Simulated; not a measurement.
# Lattice dynamics of RbCl (model cell, started as wurtzite), part 2 of 3

Aim: the vibrations of RbCl (model cell, started as wurtzite), their spectra, and whether the structure is stable.

DFT PBEsol, scalar-relativistic, plane waves, PAW; PAW set soft_1.

So far. Step 3 (Bringing the structure to rest): Little changed from the start: no atom moved by 0.005 Å and no cell edge by 0.1 %. The relaxed cell has a = 5.549, c = 6.487 Å (conventional setting).

The structure was built from a prototype and need not be the compound's stable phase.

## Step 4: Tight relaxation

Phonons need a cell at rest on their own settings, so the relaxation is repeated with tight tolerances on forces and stress on the k mesh and occupations of the first response run.

The input, input.yaml:

```yaml
crystal:
  lattice:
    - [5.5491646342, 0.0, 0.0]
    - [-2.7745823171, 4.805717543, 0.0]
    - [0.0, 0.0, 6.4868966521]
  atoms:
    - { symbol: Rb, position: [0.3333333333, 0.6666666667, -0.0625125126] }
    - { symbol: Rb, position: [0.6666666667, 0.3333333333, 0.4374874874] }
    - { symbol: Cl, position: [0.3333333333, 0.6666666667, 0.4375125126] }
    - { symbol: Cl, position: [0.6666666667, 0.3333333333, 0.9375125126] }
kpoints:
  mp_grid: { grid: [6, 6, 4] }
hamiltonian:
  xc: pbesol
  pseudopotentials: { kind: paw, paw: { folder: soft_1 }, xc_functional: pbe }
scf:
  occupations: { method: fixed }
output:
  forces: true
  stress: true
  eigenvalues: true
relax:
  adjacent_minimum: "off"
  f_tol: 0.001
  max_steps: 60
  cell: { stress_tol: 0.01 }
```

On the command line:

```bash
> dft run input.yaml --threads 4 --pin off --max-ram 10240MiB --backend cpu --events-out ev --progress --plain --runs-dir out
```

Numbers of over 12 decimals in the logs are rounded to 6 here.

Log:

```text
[...]
Crystal: 4 atoms, lattice volume = 172.991 Å³
Basis set: ecut = 420 eV, 3393 PW (Γ), exchange–correlation on 80×80×90 points (8 copies of the dense FFT grid, shifted against one another)
Bands: 20, of which v1, the nominal top of the filled ones, is band 16 counted from 1 (15 counted from 0)
Symmetry: 12 space group operations
[...]
k-points: 21 of 144 (time reversal used)
[...]
--- Relaxed structure (1 steps of the walk, 1 accepted, 1 SCFs on fresh bases) ---
[...]
cell:  # Å, volume = 172.9907 Å³
    - [5.549165, 0.0, 0.0]
    - [-2.774582, 4.805718, 0.0]
    - [0.0, 0.0, 6.4868966521]
  atoms:
    - { symbol: Rb, position: [0.333333, 0.666667, -0.0625125126] }
    - { symbol: Rb, position: [0.666667, 0.333333, 0.4374874874] }
    - { symbol: Cl, position: [0.333333, 0.666667, 0.437513] }
    - { symbol: Cl, position: [0.666667, 0.333333, 0.9375125126] }
[key lines of the parts left out:]
SCF converged after 6 iterations
Free energy (F): -8563.205493 eV
Fermi energy:    -0.241587 eV
P = ⅓ Tr σ = 0.0036 GPa (0.036 kbar)
```

Run time: 2.3 s. Hardware: 4 threads of AMD EPYC 9R14 (Zen 4), shared host; peak memory 0.57 GiB.

Little changed from the start: no atom moved by 0.005 Å and no cell edge by 0.1 %.

Numbers from this step:

```yaml
pressure: 0.003638 GPa
```

The largest force component left is 0.21 meV/Å and the pressure is 0.004 GPa, within the tolerances set. The cell now holds 43.25 Å³/atom. Within 0.01 Å the structure now has space group P6_3/mmc, not the P6_3mc of the start.

## Step 5: Modes at Γ

The zone centre comes first: it holds the modes that light can see, as far as symmetry allows. The response to a homogeneous field gives the Born charges and the dielectric tensor, and its change with displacement the Raman tensors.

input.yaml: that of step 4 with these lines changed.

```diff
@@ -18,9 +18,7 @@
 output:
-  forces: true
-  stress: true
   eigenvalues: true
-relax:
-  adjacent_minimum: "off"
-  f_tol: 0.001
-  max_steps: 60
-  cell: { stress_tol: 0.01 }
+phonons:
+  method: dfpt
+  dielectric: true
+  rigid_motions: translations
+  raman: true
```

Log:

```text
[...]
Crystal: 4 atoms, lattice volume = 172.991 Å³
Basis set: ecut = 420 eV, 3393 PW (Γ), exchange–correlation on 80×80×96 points (8 copies of the dense FFT grid, shifted against one another)
Bands: 20, of which v1, the nominal top of the filled ones, is band 16 counted from 1 (15 counted from 0)
Symmetry: 12 space group operations
k-points: 47 of 144 (irreducible under 2 space group operations, time reversal used)
[...]
SCF iter   1: F=—  HF=-8564.658285 eV  |F-HF|=—  |Δ(HF+E_count)|=         —  Δρ=3.50e-2  dr2=3.87e0  ethr=3.10e-3  ⟨swp⟩=5.7  Hψ=4271  notcnv=0  defer=67
[...]
SCF iter  10: F=-8563.205493 eV  HF=-8563.205493 eV  |F-HF|=2.73e-11  |Δ(HF+E_count)|=  3.66e-10  Δρ=4.55e-8  dr2=3.97e-12  ethr=1.00e-12  ⟨swp⟩=12.7  Hψ=7435  notcnv=0
SCF 1 converged in 10 iterations: F = -8563.205493 eV  dr2 = 3.97e-12
[...]
DFPT response loops at Γ: preconditioner auto → none (the input reference at scf.mixing.eps_inf says where Resta's filter doesn't serve); β = 0.50; Broyden in place of MSR1
── the response to a field inside a basis, on 6×6×4 k-points: an SCF that follows is theirs, and a resumed run solves both again ──
Bands: 17, of which v1, the nominal top of the filled ones, is band 16 counted from 1 (15 counted from 0)
k-points: 24 of 144 (irreducible under 4 space group operations, time reversal used)
[...]
Eigensolver: Dense (24 Hₖ)
SCF iter   1: F=—  HF=-8563.201421 eV  |F-HF|=—  |Δ(HF+E_count)|=         —  Δρ=6.12e-5  dr2=1.29e-6  ethr=1.00e-1
[...]
SCF iter   5: F=-8563.201423 eV  HF=-8563.201423 eV  |F-HF|=4.18e-11  |Δ(HF+E_count)|=  2.31e-10  Δρ=1.11e-7  dr2=2.44e-11  ethr=1.06e-12
SCF 1 converged in 5 iterations: F = -8563.201423 eV  dr2 = 2.44e-11
[...]
SCF converged after 10 iterations
Free energy (F): -8563.205493 eV
[...]
Internal energy: -8563.205493 eV  (E = F + TS)
E sigma→0 (E₀):  -8563.205493 eV
Fermi energy:    -0.241586 eV
[...]
--- Band table (eV; the first three rows and the last of 47) ---
  k-point 0: bands = [... 12 lower, -0.5353, -0.5353, -0.5040, -0.2416, 4.4029, 7.4578, 7.4578, 7.5592]
  k-point 1: bands = [... 12 lower, -0.5848, -0.5541, -0.5541, -0.5108, 4.7782, 6.6845, 7.8629, 7.8629]
  k-point 2: bands = [... 12 lower, -0.5811, -0.5811, -0.5811, -0.5811, 5.6103, 5.6103, 8.8788, 8.8788]
  k-point 46: bands = [... 12 lower, -0.5228, -0.5019, -0.4683, -0.3913, 6.0781, 6.5043, 7.2600, 7.6983]
--- Phonons (Γ-DFPT): 4 representative perturbations + reference, on 47 of 144 k-points (Σ response iterations 13) ---
  k mesh reduced under 2 symmetry operations, with k and −k counted as one. Each operation leaves every solved perturbation unchanged. A smaller set is not considered because the run solves the response to a homogeneous field
  ASR residual: 1.227e-4 → 0.000e0 eV/Å²; symmetrization residual: 3.438e-6 eV/Å²
  ASR residual per site (eV/Å²): 1.23e-4 1.23e-4 8.27e-5 8.27e-5
  Γ frequencies (cm⁻¹): 0.00 0.00 0.00 42.01 42.01 69.46 118.97 120.90 120.90 121.48 121.48 127.88
  ε∞ (high-frequency dielectric tensor):
        2.031194    -0.000000    -0.000000
       -0.000000     2.031194     0.000000
       -0.000000     0.000000     2.146222
  ε⁰ (static dielectric tensor: ions relaxed, cell fixed):
        3.734604    -0.000000    -0.000000
       -0.000000     3.734604     0.000000
       -0.000000     0.000000     4.450362
  ε⁰ − ε∞ (ionic part):
        1.703410    -0.000000    -0.000000
       -0.000000     1.703410     0.000000
       -0.000000     0.000000     2.304140
  softest optical mode at Γ: 42.01 cm⁻¹; the repairs (sum rule, projections) moved no ω² at Γ by more than (0.98 cm⁻¹)²
  Born effective charges Z* (e; rows j = field, columns β = displacement):
    site 0:
         1.05226    0.00000    0.00000
         0.00000    1.05226    0.00000
        -0.00000   -0.00000    1.19848
    site 1:
         1.05226    0.00000   -0.00000
         0.00000    1.05226   -0.00000
        -0.00000   -0.00000    1.19848
    site 2:
        -1.05226    0.00000    0.00000
         0.00000   -1.05226   -0.00000
         0.00000    0.00000   -1.19848
    site 3:
        -1.05226   -0.00000    0.00000
         0.00000   -1.05226    0.00000
         0.00000   -0.00000   -1.19848
  Z* charge neutrality: 1.665e-3 e pre-enforcement
  solved inside a basis spanned on kpoints, on 6×6×4 k-points: ε∞ is read to err by 4.2e-3, Z* by 1.0e-2 e (field_mesh: kpoints solves on kpoints); Z* is corrected for what the basis lacks
  Raman tensors (in the event stream and the table raman_tensors.tsv): an entry may err by 4.1e-3 Å², one of the second-order susceptibility by 2.3e-4 pm/V (basis, points and sum rule); their sum over the sites missed zero by 2.423e-5 Å² ahead of its enforcement
  optical modes at Γ without the LO–TO term, one row a degenerate level:
      ω (cm⁻¹)  modes    IR ((D/Å)²/amu)  static Raman (Å⁴/amu)  depolarisation
         42.01      2             0.0000                 0.0009           0.750
         69.46      1             0.0000                 0.0000               —
        118.97      1             2.6450                 0.0000               —
        120.90      2             0.0000                 6.9135           0.750
        121.48      2             4.0779                 0.0000               —
        127.88      1             0.0000                 0.0000               —
  optical modes at Γ + LO–TO along q̂ = [1.0000, 0.0000, 0.0000]:
      ω (cm⁻¹)  modes    IR ((D/Å)²/amu)  static Raman (Å⁴/amu)  depolarisation
         42.01      2             0.0000                 0.0009           0.750
         69.46      1             0.0000                 0.0000               —
        118.97      1             2.6450                 0.0000               —
        120.90      2             0.0000                 6.9135           0.750
        121.48      1             2.0390                 0.0000               —
        127.88      1             0.0000                 0.0000               —
        164.72      1             2.0390                 0.0000               —
  optical modes at Γ + LO–TO along q̂ = [0.0000, 1.0000, 0.0000]:
      ω (cm⁻¹)  modes    IR ((D/Å)²/amu)  static Raman (Å⁴/amu)  depolarisation
         42.01      2             0.0000                 0.0009           0.750
         69.46      1             0.0000                 0.0000               —
        118.97      1             2.6450                 0.0000               —
        120.90      2             0.0000                 6.9135           0.750
        121.48      1             2.0390                 0.0000               —
        127.88      1             0.0000                 0.0000               —
        164.72      1             2.0390                 0.0000               —
  optical modes at Γ + LO–TO along q̂ = [0.0000, 0.0000, 1.0000]:
      ω (cm⁻¹)  modes    IR ((D/Å)²/amu)  static Raman (Å⁴/amu)  depolarisation
         42.01      2             0.0000                 0.0009           0.750
         69.46      1             0.0000                 0.0000               —
        120.90      2             0.0000                 6.9135           0.750
        121.48      2             4.0779                 0.0000               —
        127.88      1             0.0000                 0.0000               —
        171.31      1             2.6450                 0.0000               —
```

The job ended after 81 s (4 threads; peak memory 1.6 GiB; 5 min of CPU time).

In the SCF lines HF is the Harris–Foulkes energy and dr2 the Hartree energy of the density residual, in eV; the loop may stop once dr2 is under the threshold and the program's other checks hold. Hψ counts applications of the Hamiltonian.

This step gave:

```yaml
sum_rule_residual_before_enforcement: 1.23e-4 eV/Å²
miss_of_the_charge_sum_rule: 0.001665 e
estimated_error_of_the_dielectric_tensor: 0.004196
estimated_error_of_the_born_charges: 0.01008 e
point_group: 6mm
highest_optical_mode_at_the_zone_centre_no_lo_to_term: 127.9 cm⁻¹
lowest_optical_zone_centre_mode: 42.01 cm⁻¹
mean_high_frequency_dielectric_constant: 2.070
largest_born_charge_third_of_the_trace: 1.101 e
mean_static_dielectric_constant: 3.973
top_of_the_zone_centre_spectrum_with_the_field: 171.3 cm⁻¹
```

Without the LO-TO term. Patterns of degenerate modes are one choice out of their space. The modes at Γ (shares of kinetic energy by element, %):

| mode | frequency (cm⁻¹) | symmetry | Rb % | Cl % |
| --- | --- | --- | --- | --- |
| 1 | 0.0 | acoustic | 71 | 29 |
| 2 | 0.0 | acoustic | 71 | 29 |
| 3 | 0.0 | acoustic | 71 | 29 |
| 4 | 42.0 | E2 | 74 | 26 |
| 5 | 42.0 | E2 | 74 | 26 |
| 6 | 69.5 | B1 | 82 | 18 |
| 7 | 119.0 | A1 | 29 | 71 |
| 8 | 120.9 | not assigned | 26 | 74 |
| 9 | 120.9 | not assigned | 26 | 74 |
| 10 | 121.5 | not assigned | 29 | 71 |
| 11 | 121.5 | not assigned | 29 | 71 |
| 12 | 127.9 | B1 | 18 | 82 |

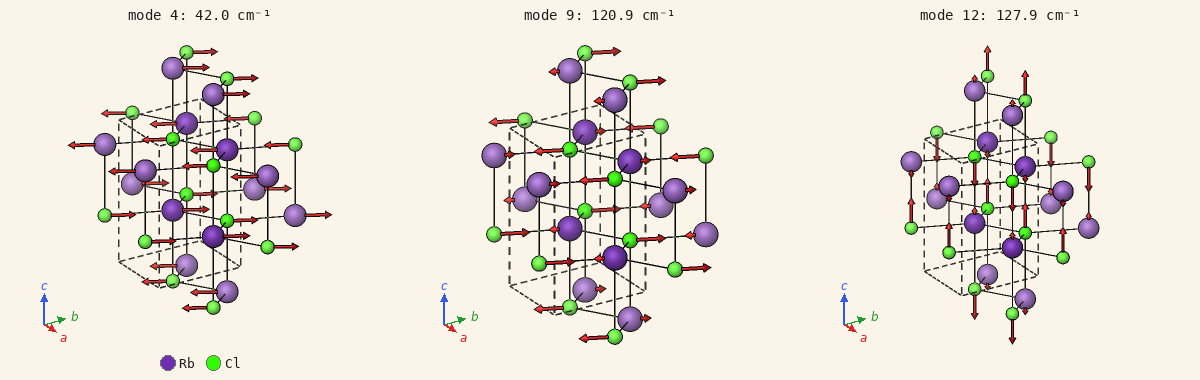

Displacement patterns of modes 4, 9 and 12 at Γ; arrows are exaggerated. 2×1×1 cells are drawn. Some periodic images of atoms are drawn too.

Optical modes at the zone centre, without and with the macroscopic field of the longitudinal modes; each column is sorted by frequency, so a row need not hold one and the same mode. Modes with and without the field, by row:

| rank among optical modes | no field (cm⁻¹) | q along (1, 0, 0) (cm⁻¹) | q along (0, 0, 1) (cm⁻¹) |
| --- | --- | --- | --- |
| 1 | 42 | 42 | 42 |
| 2 | 42 | 42 | 42 |
| 3 | 69.5 | 69.5 | 69.5 |
| 4 | 119 | 119 | 120.9 |
| 5 | 120.9 | 120.9 | 120.9 |
| 6 | 120.9 | 120.9 | 121.5 |
| 7 | 121.5 | 121.5 | 121.5 |
| 8 | 121.5 | 127.9 | 127.9 |
| 9 | 127.9 | 164.7 | 171.3 |

Born charge (rows field, columns displacement) (e), principal values of the symmetric part by kind of site:

| atom | atoms with these values | low | middle | high | mean |
| --- | --- | --- | --- | --- | --- |
| Rb1 | 2 | 1.05 | 1.05 | 1.20 | 1.10 |
| Cl3 | 2 | -1.20 | -1.05 | -1.05 | -1.10 |

In full for Cl3:

```
-1.05  0.00  0.00
 0.00 -1.05  0.00
 0.00  0.00 -1.20
```

High-frequency dielectric tensor:

```
2.03 0.00 0.00
0.00 2.03 0.00
0.00 0.00 2.15
```

Static dielectric tensor (ions relaxed, fixed cell):

```
3.73 0.00 0.00
0.00 3.73 0.00
0.00 0.00 4.45
```

Transverse modes. Lines of the infrared spectrum (strongest = 100):

| position (cm⁻¹) | relative intensity |
| --- | --- |
| 42 | 0.0 |
| 70 | 0.0 |
| 119 | 65 |
| 121 | 0.0 |
| 122 | 100 |
| 128 | 0.0 |

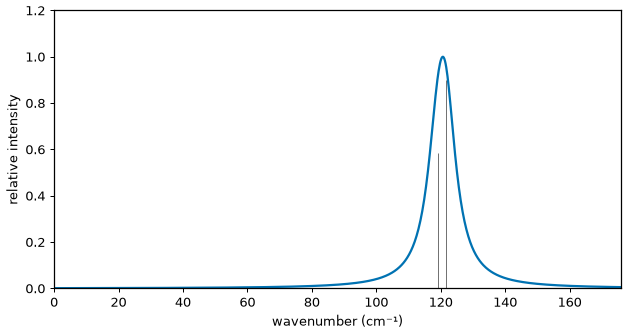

The infrared spectrum, broadened with Lorentzians of width 8 cm⁻¹; bars mark the lines.

Activity x (w_L - w)^4 (n + 1)/w, 532 nm, 300 K; modes without the macroscopic field alone. Raman lines, with heights relative to the strongest:

| position (cm⁻¹) | relative intensity |
| --- | --- |
| 42 | 0.1 |
| 70 | 0.0 |
| 119 | 0.0 |
| 121 | 100 |
| 122 | 0.0 |
| 128 | 0.0 |

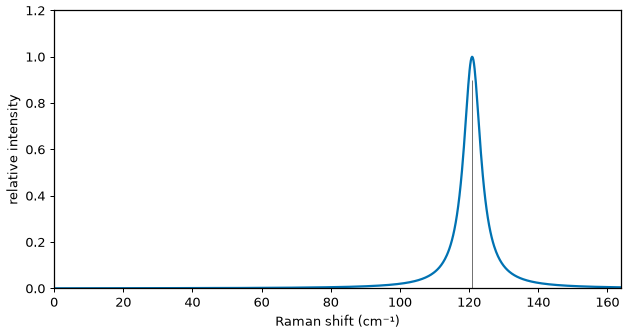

The Raman spectrum, broadened with Lorentzians of width 6 cm⁻¹; bars mark the lines.

Before it was imposed, the acoustic sum rule was missed by 1.2e-4 eV/Å² and the charge sum rule by 0.0017 e. Small misses are needed for a sound result but don't prove that mesh and cutoff are converged. The lowest optical mode is real, 42.0 cm⁻¹.

(Continued in part 3 of 3.)

[Logs are printed without paths, hosts, clocks, repeated set-up lines and the standing remarks that a program may print on its own settings, such as how far it seeks lower states.]

[Hosts, paths, dates, database ids (printed as entryN), source tags and the programs' standing remarks are cut or masked in the printed files.]
